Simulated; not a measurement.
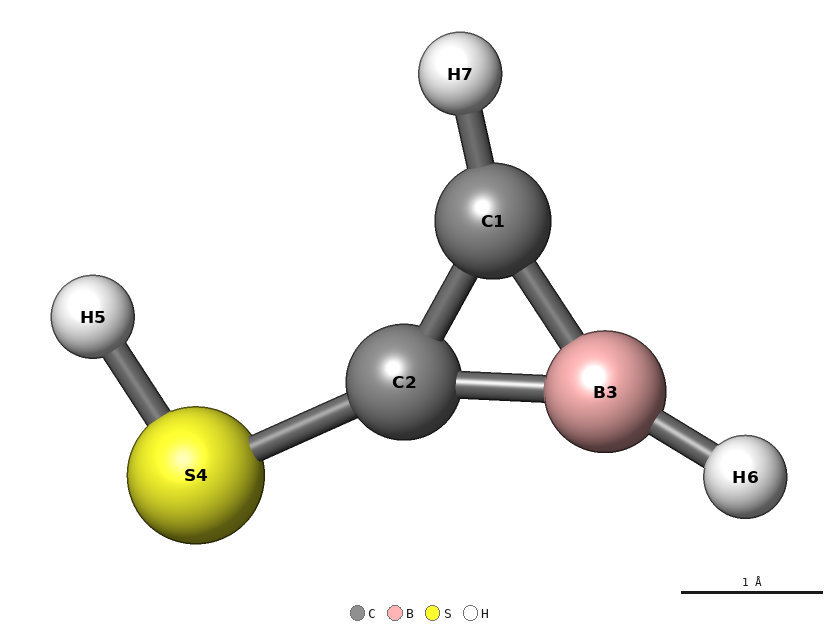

Computed geometry: PBE0-D4/def2-TZVP optimisation. No frequency run is at hand to confirm it as a minimum.

List the bonds and their lengths.

```csv
bond,length (Å)
C1–C2,1.354
C1–B3,1.456
C1–H7,1.081
C2–B3,1.479
C2–S4,1.696
B3–H6,1.181
S4–H5,1.348
```

Run time: the PBE0-D4/def2-TZVP run behind this (7 atoms in its input) took 15 s of wall time on 2 threads of Arm Neoverse V2. The host was shared with other jobs. The program was a development build.
